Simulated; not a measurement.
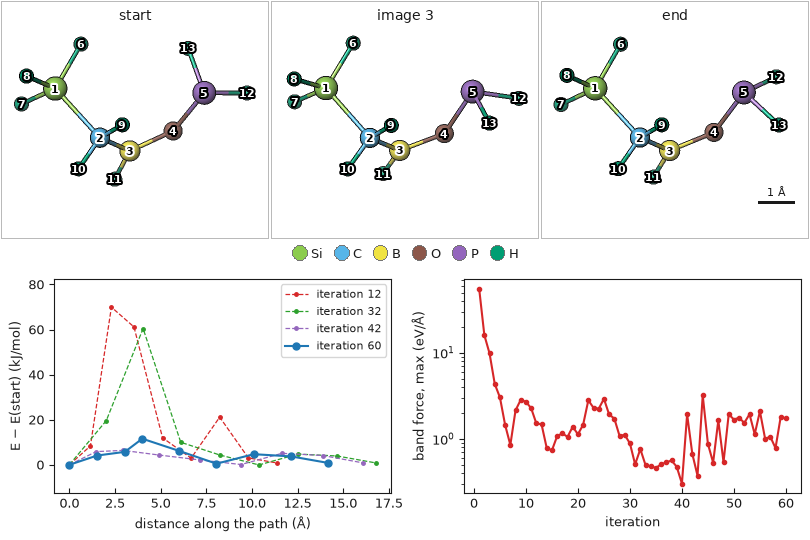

NEB run on CH8BOPSi. Images are numbered from 0 (start) to 8 (end). The plot follows the band through its iterations. Style: ball-and-stick. Shown at a tilt.

All numbers below come from RKS PBE0-D4/def2-SVP. Run with 7 movable images; climbing image; force threshold 0.05 eV/Å; iteration limit 60; starting path through a guess of the saddle point.

**Did the band converge, and can the barrier be trusted?**

The result isn't final. The band hadn't converged when the run stopped after 60 iterations. The largest component of the band force went from 56 to 1.7 eV/Å. The barrier read from it is provisional: over the last two iterations the highest image moved from 9.5 kJ/mol to 11.6 kJ/mol. The first iteration put the highest image at 1924.6 kJ/mol. The energy climbs by 11.6 kJ/mol to image 3 and then falls by 10.8 kJ/mol, so the end point sits at +0.8 kJ/mol. The profile has 2 maxima (images 3, 6) with a dip at image 5 (+0.5 kJ/mol), which on an unconverged band is provisional.

The PBE0-D4/def2-SVP path search behind this (13 atoms in its input) lasted 9.5 min of wall time on 2 threads of AMD EPYC 9R45 (Zen 5), with a peak memory of 0.31 GiB. The host was shared, and the program was a development build.
